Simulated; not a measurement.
```tsv
atom	x (Å)	y (Å)	z (Å)
N	-1.1280	0.9221	-0.3835
C	-0.3625	-0.0722	-0.3232
N	0.9173	-0.1964	0.1260
Br	-1.0426	-1.7767	-0.8996
H	-0.6750	1.7769	-0.0519
H	1.4343	-1.0415	-0.0688
H	1.4469	0.6464	0.3079
```

These are results of RKS PBE0-D4/def2-SVP, not measurements.

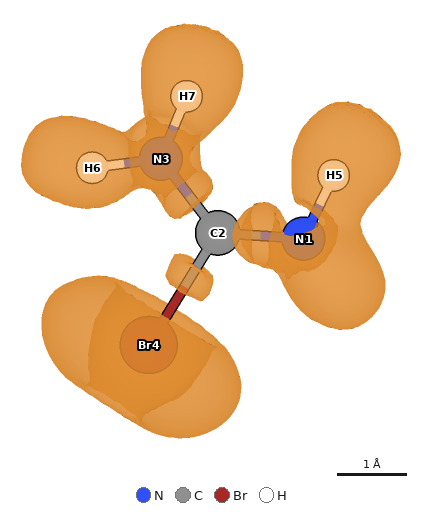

CH3BrN2 (SMILES N=C(N)Br). Isosurface of the ELF at 0.75 (orange), seen across its widest extent. Core shells and regions of very low density are left out.

Q: Describe the localisation domains.

A: At this value the surface marks out one region between bonded Br–C atoms (shared pairs), one ring or bowl of non-bonding electrons around Br and two joined regions spread over several atoms (H, N), in which their bonds and any lone pairs are merged. Profiles from the grid: C–N (1.26 Å): the ELF peaks at about 0.90 between the atoms; a multiple bond. C–Br (1.92 Å): the ELF peaks at about 0.90 between the atoms; a shared electron pair.

Cost: the PBE0-D4/def2-SVP relaxation behind this (7 atoms in its input) took 38 s (wall time) on one thread of Intel Xeon at 2.7 GHz, with a peak memory of 0.2 GiB. The host was shared, so the time is rough. The program was a development build.
